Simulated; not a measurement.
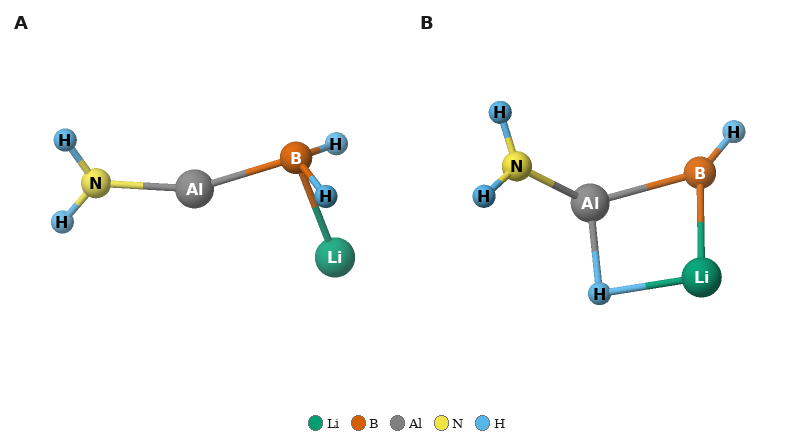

2 stationary structures of one formula. Geometries: PBE-D4/def2-SVP. Electronic energies: PBE-D4/def2-SVP, without zero-point energy. No frequency run is at hand to confirm each as a minimum. Each is one conformer, not always the lowest.

Which is lowest in energy, and by how much?

Answer. A is lowest (Cs); B lies 109.6 kJ/mol above it (C1).

Time and hardware: of two timed runs behind this (inputs of 8 atoms), the shorter needed 15 s of wall time and the longer 25 s, on 2 threads of Arm Neoverse V2. The hosts were shared, and the program was a development build.
